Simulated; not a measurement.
# LaNbO: a trial structure relaxed

The task: take a trial cell of LaNbO to zero force and stress.

Method: DFT PBE, scalar-relativistic, plane waves, PAW.

1 further run of the same task is left out (set aside as unsound or not needed).

### Step 1. The starting structure

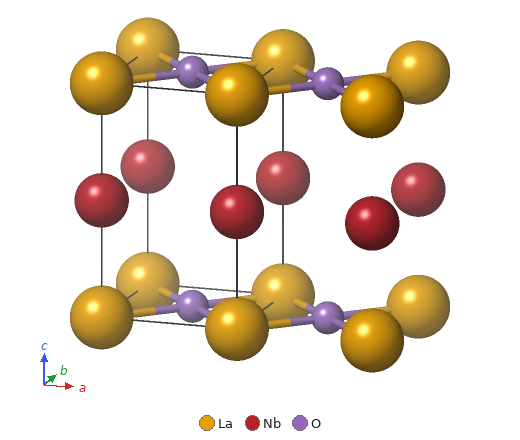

Start, viewed slightly off an axis; lanthanum amber, niobium red, oxygen purple. 2×1×1 cells are drawn. Atoms on the faces are drawn again on the opposite ones.

Coordinates:

```
La Nb O
1.0
     3.39549    0.00000    0.00000
     0.00000    3.39549    0.00000
     0.00000    0.00000    5.74458
La Nb O
1 1 1
Direct
  0.00000 0.00000 0.00000
  0.00000 0.00000 0.50000
  0.50000 0.50000 0.00000
```

A structure generator made this guess: random cell by space group and Wyckoff sites (P4/mmm, No. 123). The dimensions are guesses.

### Step 2. Probe: one point on a coarse mesh

Contents of input.yaml:

```yaml
crystal:
  lattice:
    - [3.39549493, 0.0, 0.0]
    - [0.0, 3.39549493, 0.0]
    - [0.0, 0.0, 5.74457514]
  atoms:
    - { symbol: La, position: [0.0, 0.0, 0.0] }
    - { symbol: Nb, position: [0.0, 0.0, 0.5] }
    - { symbol: O, position: [0.5, 0.5, 0.0] }
basis:
  ecutwfc: 420
kpoints:
  mp_grid: { grid: [6, 6, 4] }
hamiltonian:
  xc: pbe
scf:
  occupations: { method: gaussian, width: 0.1 }
  lower_state_search: "off"
output:
  forces: true
  stress: true
  eigenvalues: true
```

Launch:

```
$ dft run input.yaml --threads 1 --pin off --max-ram 2560MiB --backend cpu --events-out ev --progress --plain --runs-dir out
```

Standard output:

```text
[... 36 lines left out ...]
SCF 1 converged in 8 iterations: F = -11368.276886 eV  dr2 = 1.21e-8
SCF converged after 8 iterations
Free energy (F): -11368.276886 eV
Harris-Foulkes:  -11368.276886 eV  (|F-HF|=6.29e-9)
Internal energy: -11368.260223 eV  (E = F + TS)
E sigma→0 (E₀):  -11368.268555 eV
Entropy (-TS):   -0.016663 eV (-5.554 meV/atom)
Fermi energy:    11.149696 eV
--- Per-component energies (eV) ---
  E_band       = -175.993047
  E_kinetic    = 762.285798
  E_local      = -1691.455924  (includes V_loc(G=0)·N_el)
  E_nonlocal   = 268.687599
  E_hartree    = 572.576633
  E_xc         = -386.688746
  E_vxc        = -452.046580  (∫ρ·V_xc dr)
  E_paw        = -8649.666272  (= ΣΔE_a)
  E_vpaw       = -208.618517  (= ΣTr[D̂ρ^β])
  E_aug_tail   = 0.002406  (compensation charges beyond the density's cutoff)
  E_ewald      = -2244.001718
  E_smearing   = -0.016663  (= −TS)
  E_closure    = 0.000000  (closes the sum)
  Σ components = -11368.276886   (vs F -11368.276886, Δ=0.00e0)
--- Forces (eV/Å), atoms counted from 1 ---
  atom   1  La     0.00000000    -0.00000000     0.00000000
  atom   2  Nb     0.00000000    -0.00000000     0.00000000
  atom   3  O     -0.00000000    -0.00000000     0.00000000
  max |Σ_I F_I| component: 1.82e-30 eV/Å
--- Stress (GPa, compression-positive) ---
       -4.483827       0.000000       0.000000
        0.000000      -4.483827       0.000000
        0.000000       0.000000      16.713191
  P = ⅓ Tr σ = 2.5818 GPa (25.818 kbar)
--- Band table (eV; the first three rows and the last of 30) ---
  k-point 0: bands = ["-43.7210", "-20.5483", "-19.8136", "-19.7199", "-19.7199", "-6.3322", "-4.4715", "-3.6714", "-3.6714", "7.8204", "8.2431", "8.6558", "8.6558", "9.9427", "9.9547", "11.8020", "11.8408", "11.8408", "13.4735"]
  k-point 1: bands = ["-43.7209", "-20.6557", "-19.7198", "-19.7198", "-19.6838", "-6.3313", "-4.6110", "-3.6755", "-3.6755", "7.6221", "8.6556", "8.6556", "8.8936", "10.0432", "10.4914", "11.6117", "12.0563", "12.0563", "13.4680"]
  k-point 2: bands = ["-43.7209", "-20.7400", "-19.7197", "-19.7197", "-19.5770", "-6.3304", "-4.7461", "-3.6795", "-3.6795", "7.4679", "8.6551", "8.6551", "9.6107", "10.1519", "11.4101", "11.8100", "12.2727", "12.3084", "12.3084"]
  k-point 29: bands = ["-43.6966", "-20.3602", "-19.8738", "-19.8738", "-19.4348", "-6.7529", "-5.2168", "-5.2168", "-4.2594", "7.9530", "9.5304", "9.5304", "10.4748", "10.8451", "10.8451", "11.7145", "11.7145", "12.5418", "14.2652"]
```

Wall time 4.9 s (1 thread of AMD EPYC (Zen 3), shared host); peak memory 0.38 GiB.

From the probe: pressure 2.6 GPa, largest force 0.00 eV/Å, gap on this mesh none (metal). A guess like this is first relaxed loosely on the coarse mesh.

### Step 3. Rough relaxation on the coarse mesh

input.yaml, as its differences from that of step 2:

```diff
@@ -22 +22,6 @@
   eigenvalues: true
+relax:
+  adjacent_minimum: "off"
+  f_tol: 0.04
+  max_steps: 70
+  cell: { stress_tol: 0.4 }
```

Launch:

```
$ dft run input.yaml --threads 1 --pin off --max-ram 2560MiB --backend cpu --events-out ev --progress --plain --runs-dir out
```

Standard output:

```text
Warning: RAYON_NUM_THREADS=1 ignored (pool sized by the plan → 1); use --threads N
Engine: dft, x86_64-unknown-linux-gnu
Pseudopotentials: kind: paw
Pseudopotential: La, paw, valence charge 11, recommended cutoff 420 eV (normal), La.paw
Pseudopotential: Nb, paw, valence charge 13, recommended cutoff 420 eV (normal), Nb.paw
Pseudopotential: O, paw, valence charge 6, recommended cutoff 420 eV (normal), O.paw
Functional definition: PBE
  parameter kappa = 0.804
  parameter beta = 0.06672455060314922
  exchange = pbe_x(kappa = kappa, mu = beta*pi^2/3)
  correlation = pbe_c(beta = beta)
Crystal: 3 atoms, lattice volume = 66.231 Å³
Basis set: ecut = 420 eV, 1287 PW (Γ), exchange–correlation on 48×48×80 points (8 copies of the dense FFT grid, shifted against one another)
Bands: 19, of which v1, the nominal top of the filled ones, is band 15 counted from 1 (14 counted from 0)
Symmetry: 16 space group operations
Space group: P4/mmm (ITA 123), of the structure as read, at distance tolerance 4.0e-5 Å
k-points: 30 of 144
Non-local potential: La, projectors of the file, l = 0: 3, l = 1: 2, l = 2: 2, l = 3: 3
Non-local potential: Nb, projectors of the file, l = 0: 3, l = 1: 2, l = 2: 2, l = 3: 1
Non-local potential: O, projectors of the file, l = 0: 2, l = 1: 2, l = 2: 1
PAW form: soft (Blöchl's): semilocal exchange-correlation on the pseudo side does not see the compensation charge
PAW one-centre angular grid: La, 590 points (default); XC on 64 Gauss nodes
PAW one-centre angular grid: Nb, 590 points (default); XC on 64 Gauss nodes
PAW one-centre angular grid: O, 110 points (default); XC on 64 Gauss nodes
Initial density: superposition of atomic densities (neutral atoms: chi_scale 0, normalization atom), corrected by the library's trained network
Initial wavefunctions: pseudopotential atomic-orbital guess
Functional: x = pbe(κ = 0.804, μ = 0.2195149727645171), c = pbe(β = 0.06672455060314922)
SCF iter   1: F=—  HF=-11368.279321 eV  |F-HF|=—  |Δ(HF+E_count)|=         —  Δρ=9.36e-3  dr2=4.48e-2  ethr=1.77e-3  ⟨swp⟩=4.3  Hψ=2324  notcnv=0
preconditioner: auto → Kerker (q_TF=auto, 2.391 Å⁻¹)  [metal: Δε(μ)=0.011 eV  Ē_g=8.932 eV  σ=0.100 eV  W_gap=0.06  n_scr=16 (ndim 8)  ℏωp=20.4 eV  f_vac=0.000  D(μ)=3.10/eV (n_scr^D=36)]
SCF iter   2: F=—  HF=-11368.275645 eV  |F-HF|=—  |Δ(HF+E_count)|=   3.68e-3  Δρ=4.96e-3  dr2=1.01e-2  ethr=1.49e-4  ⟨swp⟩=2.1  Hψ=982  notcnv=0
SCF iter   3: F=—  HF=-11368.276825 eV  |F-HF|=—  |Δ(HF+E_count)|=   1.18e-3  Δρ=2.71e-3  dr2=3.89e-3  ethr=3.38e-5  ⟨swp⟩=2.0  Hψ=814  notcnv=0
SCF iter   4: F=—  HF=-11368.276725 eV  |F-HF|=—  |Δ(HF+E_count)|=   1.00e-4  Δρ=7.94e-4  dr2=3.73e-4  ethr=1.30e-5  ⟨swp⟩=2.0  Hψ=782  notcnv=0
SCF iter   5: F=—  HF=-11368.276906 eV  |F-HF|=—  |Δ(HF+E_count)|=   1.80e-4  Δρ=2.17e-4  dr2=3.23e-5  ethr=1.24e-6  ⟨swp⟩=2.2  Hψ=899  notcnv=0
SCF iter   6: F=—  HF=-11368.276885 eV  |F-HF|=—  |Δ(HF+E_count)|=   2.05e-5  Δρ=5.72e-5  dr2=2.22e-6  ethr=1.08e-7  ⟨swp⟩=2.0  Hψ=784  notcnv=0
SCF iter   7: F=—  HF=-11368.276886 eV  |F-HF|=—  |Δ(HF+E_count)|=   7.89e-7  Δρ=1.20e-5  dr2=1.52e-7  ethr=7.41e-9  ⟨swp⟩=2.0  Hψ=771  notcnv=0
SCF iter   8: F=-11368.276886 eV  HF=-11368.276886 eV  |F-HF|=6.29e-9  |Δ(HF+E_count)|=   2.12e-8  Δρ=2.63e-6  dr2=1.21e-8  ethr=3.33e-10  ⟨swp⟩=6.2  Hψ=2456  notcnv=0
SCF 1 converged in 8 iterations: F = -11368.276886 eV  dr2 = 1.21e-8
relax step   1: F+E_penalty+E_count = -11368.27688623 eV  Δ(F+E_penalty+E_count) = +0.000e0 eV  max|allowed force component| = 6.903e-30 eV/Å  Δτ_max = 0.0000 Å  P = +2.582 GPa  Ω = 66.231 Å³  (8 SCF iters, dr2 threshold 1.00e-7 eV, accepted)
Crystal: 3 atoms, lattice volume = 67.753 Å³
Basis set: ecut = 420 eV, 1333 PW (Γ), exchange–correlation on 48×48×80 points (8 copies of the dense FFT grid, shifted against one another)
Initial density: handed on by an earlier stage of this run
Initial wavefunctions: those handed on with the density
iter 1 solved again at ethr=5.30e-4 eV; its pass at ethr=3.10e-3 eV (dr2=1.59e-1 eV) is discarded
SCF iter   1: F=—  HF=-11368.602526 eV  |F-HF|=—  |Δ(HF+E_count)|=         —  Δρ=1.18e-2  dr2=1.60e-1  ethr=5.30e-4  ⟨swp⟩=1.1  Hψ=4557  notcnv=0
preconditioner: auto → none  [insulator: Δε(μ)=0.131 eV  Ē_g=9.082 eV  σ=0.100 eV  W_gap=0.54  n_scr=16 (ndim 8)  ℏωp=20.2 eV  f_vac=0.000  D(μ)=4.41/eV (n_scr^D=46)  ε∞_Penn≈5.9]
SCF iter   2: F=—  HF=-11368.580368 eV  |F-HF|=—  |Δ(HF+E_count)|=   2.22e-2  Δρ=6.28e-3  dr2=4.32e-2  ethr=5.30e-4  ⟨swp⟩=3.1  Hψ=959  notcnv=0
SCF iter   3: F=—  HF=-11368.570999 eV  |F-HF|=—  |Δ(HF+E_count)|=   9.37e-3  Δρ=1.54e-3  dr2=9.07e-4  ethr=1.44e-4  ⟨swp⟩=2.5  Hψ=974  notcnv=0
SCF iter   4: F=—  HF=-11368.570942 eV  |F-HF|=—  |Δ(HF+E_count)|=   5.68e-5  Δρ=6.13e-4  dr2=1.24e-4  ethr=3.02e-6  ⟨swp⟩=2.4  Hψ=1037  notcnv=0
SCF iter   5: F=—  HF=-11368.570996 eV  |F-HF|=—  |Δ(HF+E_count)|=   5.38e-5  Δρ=1.56e-4  dr2=1.22e-5  ethr=4.13e-7  ⟨swp⟩=2.6  Hψ=816  notcnv=0
SCF iter   6: F=—  HF=-11368.570997 eV  |F-HF|=—  |Δ(HF+E_count)|=   1.12e-6  Δρ=3.78e-5  dr2=5.42e-7  ethr=4.07e-8  ⟨swp⟩=2.6  Hψ=889  notcnv=0
SCF iter   7: F=-11368.570997 eV  HF=-11368.570997 eV  |F-HF|=1.89e-8  |Δ(HF+E_count)|=   7.15e-8  Δρ=5.91e-6  dr2=3.02e-8  ethr=1.00e-9  ⟨swp⟩=6.7  Hψ=2884  notcnv=0
SCF 2 converged in 7 iterations: F = -11368.570997 eV  dr2 = 3.02e-8
relax step   2: F+E_penalty+E_count = -11368.57099734 eV  Δ(F+E_penalty+E_count) = -2.941e-1 eV  max|allowed force component| = 4.347e-30 eV/Å  Δτ_max = 0.0000 Å  P = +2.022 GPa  Ω = 67.753 Å³  energy of the carried Pulay correction = -1.545e-3 eV  (7 SCF iters, dr2 threshold 3.00e-7 eV, accepted)
Crystal: 3 atoms, lattice volume = 69.841 Å³
Basis set: ecut = 420 eV, 1389 PW (Γ), exchange–correlation on 48×48×80 points (8 copies of the dense FFT grid, shifted against one another)
iter 1 solved again at ethr=5.03e-4 eV; its pass at ethr=3.10e-3 eV (dr2=1.51e-1 eV) is discarded
SCF iter   1: F=—  HF=-11368.737810 eV  |F-HF|=—  |Δ(HF+E_count)|=         —  Δρ=1.05e-2  dr2=1.52e-1  ethr=5.03e-4  ⟨swp⟩=1.5  Hψ=4761  notcnv=0
preconditioner: auto → Kerker (q_TF=auto, 2.370 Å⁻¹)  [metal: Δε(μ)=0.072 eV  Ē_g=9.030 eV  σ=0.100 eV  W_gap=0.39  n_scr=16 (ndim 8)  ℏωp=19.8 eV  f_vac=0.000  D(μ)=4.36/eV (n_scr^D=46)]
SCF iter   2: F=—  HF=-11368.714829 eV  |F-HF|=—  |Δ(HF+E_count)|=   2.30e-2  Δρ=4.33e-3  dr2=2.40e-2  ethr=5.03e-4  ⟨swp⟩=2.5  Hψ=879  notcnv=0
SCF iter   3: F=—  HF=-11368.711041 eV  |F-HF|=—  |Δ(HF+E_count)|=   3.79e-3  Δρ=2.33e-3  dr2=6.78e-3  ethr=8.01e-5  ⟨swp⟩=2.1  Hψ=832  notcnv=0
SCF iter   4: F=—  HF=-11368.709832 eV  |F-HF|=—  |Δ(HF+E_count)|=   1.21e-3  Δρ=7.94e-4  dr2=9.36e-4  ethr=2.26e-5  ⟨swp⟩=2.1  Hψ=773  notcnv=0
SCF iter   5: F=—  HF=-11368.709691 eV  |F-HF|=—  |Δ(HF+E_count)|=   1.40e-4  Δρ=2.76e-4  dr2=6.10e-5  ethr=3.12e-6  ⟨swp⟩=2.1  Hψ=790  notcnv=0
SCF iter   6: F=—  HF=-11368.709826 eV  |F-HF|=—  |Δ(HF+E_count)|=   1.34e-4  Δρ=5.46e-5  dr2=3.39e-6  ethr=2.03e-7  ⟨swp⟩=2.3  Hψ=948  notcnv=0
SCF iter   7: F=-11368.709826 eV  HF=-11368.709826 eV  |F-HF|=1.15e-8  |Δ(HF+E_count)|=   6.24e-7  Δρ=1.67e-5  dr2=1.59e-7  ethr=1.00e-9  ⟨swp⟩=6.1  Hψ=3340  notcnv=0
SCF 3 converged in 7 iterations: F = -11368.709826 eV  dr2 = 1.59e-7
relax step   3: F+E_penalty+E_count = -11368.70982627 eV  Δ(F+E_penalty+E_count) = -1.388e-1 eV  max|allowed force component| = 7.401e-29 eV/Å  Δτ_max = 0.0000 Å  P = +1.069 GPa  Ω = 69.841 Å³  energy of the carried Pulay correction = -3.663e-3 eV  (7 SCF iters, dr2 threshold 3.00e-7 eV, accepted)
[... 12 lines left out ...]
relax step   4: F+E_penalty+E_count = -11368.74391589 eV  Δ(F+E_penalty+E_count) = -3.409e-2 eV  max|allowed force component| = 6.409e-30 eV/Å  Δτ_max = 0.0000 Å  P = +0.123 GPa  Ω = 71.653 Å³  energy of the carried Pulay correction = -5.467e-3 eV  (7 SCF iters, dr2 threshold 3.00e-7 eV, accepted)
[... 12 lines left out ...]
relax step   5: F+E_penalty+E_count = -11368.74517783 eV  Δ(F+E_penalty+E_count) = -1.262e-3 eV  max|allowed force component| = 6.408e-29 eV/Å  Δτ_max = 0.0000 Å  P = -0.028 GPa  Ω = 72.102 Å³  energy of the carried Pulay correction = -5.902e-3 eV  (7 SCF iters, dr2 threshold 3.00e-7 eV, accepted)
[... 12 lines left out ...]
relax step   6: F+E_penalty+E_count = -11368.77971577 eV  Δ(F+E_penalty+E_count) = -3.454e-2 eV  max|allowed force component| = 3.441e-29 eV/Å  Δτ_max = 0.0000 Å  P = +0.583 GPa  Ω = 72.102 Å³  stress off target by 1.45e0 GPa  SCF on the basis re-selected at this cell (its energy is not comparable with the rows above)  (7 SCF iters)
[... 13 lines left out ...]
relax step   7: F+E_penalty+E_count = -11368.78439113 eV  Δ(F+E_penalty+E_count) = -4.675e-3 eV  max|allowed force component| = 2.948e-29 eV/Å  Δτ_max = 0.0000 Å  P = +0.240 GPa  Ω = 73.011 Å³  energy of the carried Pulay correction = -9.551e-4 eV  (7 SCF iters, dr2 threshold 3.00e-7 eV, accepted)
[... 11 lines left out ...]
relax step   8: F+E_penalty+E_count = -11368.78442046 eV  Δ(F+E_penalty+E_count) = -2.933e-5 eV  max|allowed force component| = 1.044e-30 eV/Å  Δτ_max = 0.0000 Å  P = -0.008 GPa  Ω = 73.449 Å³  energy of the carried Pulay correction = -1.454e-3 eV  (7 SCF iters, dr2 threshold 3.00e-7 eV, accepted)
iter 1 solved again at ethr=1.25e-7 eV; its pass at ethr=3.10e-3 eV (dr2=3.76e-5 eV) is discarded
SCF iter   1: F=—  HF=-11368.786064 eV  |F-HF|=—  |Δ(HF+E_count)|=         —  Δρ=1.20e-4  dr2=1.43e-6  ethr=1.25e-7  ⟨swp⟩=3.1  Hψ=4063  notcnv=0
preconditioner: auto → Kerker (q_TF=auto, 2.350 Å⁻¹)  [metal: Δε(μ)=0.024 eV  Ē_g=7.921 eV  σ=0.100 eV  W_gap=0.14  n_scr=16 (ndim 8)  ℏωp=18.4 eV  f_vac=0.000  D(μ)=3.45/eV (n_scr^D=38)]
SCF iter   2: F=—  HF=-11368.786055 eV  |F-HF|=—  |Δ(HF+E_count)|=   8.70e-6  Δρ=5.98e-5  dr2=4.66e-7  ethr=4.78e-9  ⟨swp⟩=2.0  Hψ=853  notcnv=0
SCF iter   3: F=—  HF=-11368.786060 eV  |F-HF|=—  |Δ(HF+E_count)|=   5.22e-6  Δρ=2.68e-5  dr2=5.51e-8  ethr=1.55e-9  ⟨swp⟩=2.0  Hψ=719  notcnv=0
SCF iter   4: F=-11368.786061 eV  HF=-11368.786061 eV  |F-HF|=5.89e-10  |Δ(HF+E_count)|=   1.21e-6  Δρ=1.17e-6  dr2=5.15e-10  ethr=6.40e-12  ⟨swp⟩=5.1  Hψ=2952  notcnv=0
SCF 9 converged in 4 iterations: F = -11368.786061 eV  dr2 = 5.15e-10
relax step   9: F+E_penalty+E_count = -11368.78606132 eV  Δ(F+E_penalty+E_count) = -1.641e-3 eV  max|allowed force component| = 1.282e-30 eV/Å  Δτ_max = 0.0000 Å  P = +0.001 GPa  Ω = 73.449 Å³  stress off target by 6.94e-2 GPa  SCF on the basis re-selected at this cell (its energy is not comparable with the rows above)  (4 SCF iters)
basis re-selected at this cell: Δ(F+E_penalty+E_count) = -1.641e-3 eV, ΔP = +0.009 GPa vs the last step (what re-selecting the basis moved, of the pressure what is left beyond the Pulay correction that the steps carried, after the strain that the cell walked since its last selection, with what the two solves' SCF thresholds leave and, on support functions, any second-order correction that the steps lacked; it is no measure of the basis error at this ecutwfc). This SCF's stress stands 6.94e-2 GPa from its target on what of the cell is left free (relax.cell.stress_tol is 4.00e-1 GPa) and its largest allowed force component is 1.28e-30 eV/Å (relax.f_tol is 4.00e-2 eV/Å): within both
SCF converged after 4 iterations
Free energy (F): -11368.786061 eV
Harris-Foulkes:  -11368.786061 eV  (|F-HF|=5.89e-10)
Internal energy: -11368.768801 eV  (E = F + TS)
E sigma→0 (E₀):  -11368.777431 eV
Entropy (-TS):   -0.017260 eV (-5.753 meV/atom)
Fermi energy:    9.895697 eV
--- Per-component energies (eV) ---
  E_band       = -221.432240
  E_kinetic    = 758.652827
  E_local      = -1866.519813  (includes V_loc(G=0)·N_el)
  E_nonlocal   = 267.636213
  E_hartree    = 638.526652
  E_xc         = -385.168139
  E_vxc        = -449.928655  (∫ρ·V_xc dr)
  E_paw        = -8649.352009  (= ΣΔE_a)
  E_vpaw       = -208.328774  (= ΣTr[D̂ρ^β])
  E_aug_tail   = 0.002449  (compensation charges beyond the density's cutoff)
  E_ewald      = -2132.546980
  E_smearing   = -0.017260  (= −TS)
  E_closure    = -0.000000  (closes the sum)
  Σ components = -11368.786061   (vs F -11368.786061, Δ=0.00e0)
--- Forces (eV/Å), atoms counted from 1 ---
  atom   1  La    -0.00000000    -0.00000000     0.00000000
  atom   2  Nb     0.00000000     0.00000000     0.00000000
  atom   3  O     -0.00000000    -0.00000000     0.00000000
  max |Σ_I F_I| component: 9.86e-31 eV/Å
--- Stress (GPa, compression-positive) ---
       -0.033352       0.000000       0.000000
        0.000000      -0.033352       0.000000
        0.000000       0.000000       0.069375
  P = ⅓ Tr σ = 0.0009 GPa (0.009 kbar)
--- Band table (eV; the first three rows and the last of 30) ---
  k-point 0: bands = ["-45.1757", "-22.2875", "-21.1913", "-21.0909", "-21.0909", "-8.0865", "-6.0431", "-5.3033", "-5.3033", "6.3604", "6.5885", "6.9669", "6.9669", "8.7801", "8.8105", "9.7399", "11.3202", "11.3202", "11.8730"]
  k-point 1: bands = ["-45.1757", "-22.2922", "-21.1851", "-21.0909", "-21.0909", "-8.0864", "-6.0619", "-5.3036", "-5.3036", "6.2424", "6.9669", "6.9669", "7.0106", "8.8111", "8.9523", "9.6902", "11.0264", "11.3748", "11.3748"]
  k-point 2: bands = ["-45.1757", "-22.2968", "-21.1788", "-21.0909", "-21.0909", "-8.0864", "-6.0806", "-5.3039", "-5.3039", "6.1868", "6.9669", "6.9669", "7.4640", "8.8455", "9.3085", "9.6374", "9.9600", "11.4318", "11.4318"]
  k-point 29: bands = ["-45.1427", "-21.6650", "-21.2843", "-21.2843", "-21.1265", "-8.6755", "-7.1240", "-7.1240", "-5.4844", "6.3974", "8.0712", "8.0712", "8.7335", "9.7124", "9.7124", "10.7214", "10.7214", "10.8068", "12.9148"]
--- Relaxed structure (7 steps of the walk, 7 accepted, 2 SCFs on fresh bases) ---
  F+E_penalty+E_count = -11368.78606132 eV   max|allowed force component| = 1.282e-30 eV/Å   (the final SCF, on the basis selected at the relaxed cell)
  cell:  # Å, volume = 73.4486 Å³
    - [3.313033704749103, 7.778447988746362e-34, 0.0]
    - [7.778447988746362e-34, 3.313033704749103, 0.0]
    - [0.0, 0.0, 6.691632539925566]
  atoms:
    - { symbol: La, position: [4.0176775562857105e-35, -5.908349347478987e-36, 0.0] }
    - { symbol: Nb, position: [-1.6100251971880238e-35, 2.5110484726785687e-36, 0.49999999999999994] }
    - { symbol: O, position: [0.5, 0.5, 0.0] }
```

It took 53 s on 1 thread of AMD EPYC (Zen 3), shared host; peak memory 0.41 GiB.

Step by step:

```csv
step,energy from step 1 (eV/cell),largest force component (eV/Å),pressure (GPa),volume (Å³)
1,0.0000,0.0000,2.58,66.23
2,-0.2941,0.0000,2.02,67.75
3,-0.4329,0.0000,1.07,69.84
4,-0.4670,0.0000,0.12,71.65
5,-0.4683,0.0000,-0.03,72.10
6,-0.5028,0.0000,0.58,72.10
7,-0.5075,0.0000,0.24,73.01
8,-0.5075,0.0000,-0.01,73.45
9,-0.5092,0.0000,0.00,73.45
```

Step 1 is the start. Steps 6, 9 each repeat the geometry before them on a plane-wave basis chosen anew, so the energy can jump there without any move.

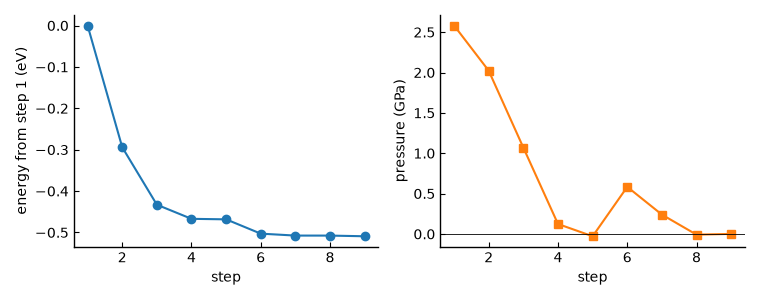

Energy and pressure along the relaxation.

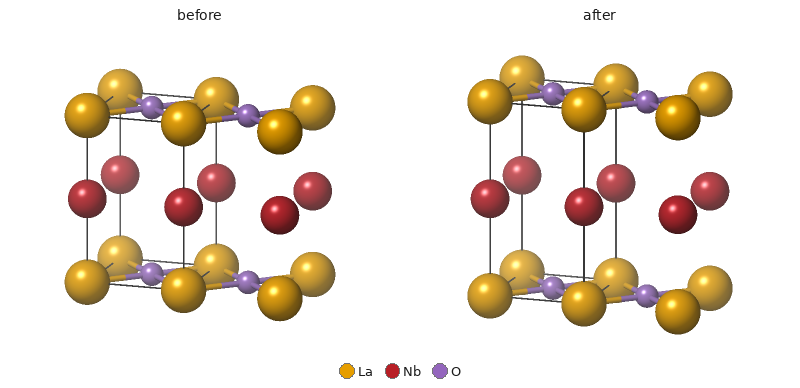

Before and after, at one scale.

|  | before | after | change |
| --- | --- | --- | --- |
| a (Å) | 3.395 | 3.313 | -2.4 % |
| b (Å) | 3.395 | 3.313 | -2.4 % |
| c (Å) | 5.745 | 6.692 | +16.5 % |
| volume (Å³/atom) | 22.08 | 24.48 | +10.9 % |
| shortest distance (Å) | 2.401 | 2.343 | -2.4 % |
| space group (0.01 Å) | P4/mmm | P4/mmm | same |

Forces and stress were held to the start's 16 operations: a distortion of lower symmetry was not tested.

(Continued in part 2 of 2.)
